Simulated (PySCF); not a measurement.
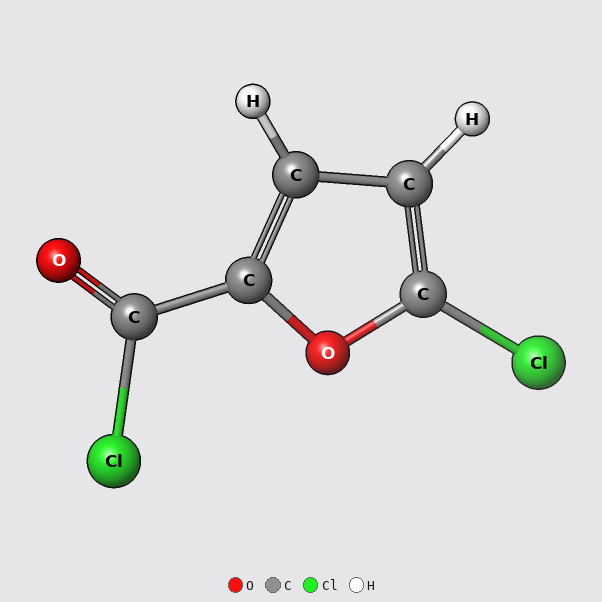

The geometry was computed by an optimisation with GFN2-xTB. No frequency run is at hand to confirm it as a minimum. Level of theory: PBE0/def2-SVPD, gas phase (PySCF 2.14.0). Excitations: vertical, linear response.

Question: Estimate the brightest of the 6 lowest singlets.

Answer: 4.65 eV.

Question: Give the HOMO energy (Kohn–Sham orbital) at this level.

Answer: −7.56 eV.

Question: What is the mean static polarisability?

Answer: 97.0 bohr³.

Question: What is the dipole moment?

Answer: 3.91 D.

Run time: the TDDFT PBE0/def2-SVPD run behind this (11 atoms in its input) took 74 s (wall time) on one thread of Intel Xeon at 2.5 GHz, with a peak memory of 0.87 GiB. The host was shared, so the time is rough.
